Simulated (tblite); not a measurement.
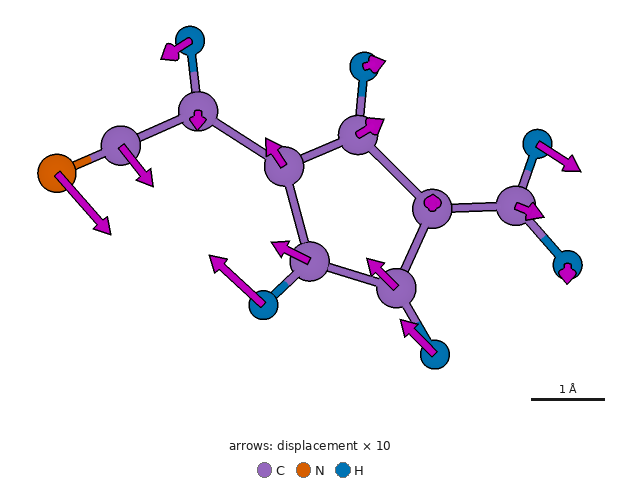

A relaxation of C₈H₆N (multiplicity 2). The starting structure is drawn; purple arrows show the displacements, magnified 10 times. The two geometries are superimposed by the best rigid fit.

A ball-and-stick model, seen at a tilt.

Theory: tblite, GFN2-xTB geometry optimisation, gas phase. 

Q: What happened in the run?

A: The energy falls by 0.235 eV in 34 geometry steps. The atom that moves furthest after the best rigid fit is the N atom (0.12 Å). Largest moves by element: N 0.12 Å, H 0.10 Å, C 0.07 Å. Near-neighbour distances that change, for instance: C–C 1.342 → 1.402 Å, C–C 1.434 → 1.379 Å, C–C 1.420 → 1.388 Å, C–C 1.321 → 1.349 Å. Among the angles between lasting bonds that change: C–C–C 123.4° → 127.1°, C–C–H 124.9° → 127.9°, C–C–C 128.7° → 125.8°.

Run time: the GFN2-xTB geometry optimisation behind this (15 atoms in its input) took 0.18 s (wall time) on one thread of Arm Neoverse V2, with a peak memory of 0.18 GiB. The host was shared, so the time is rough.
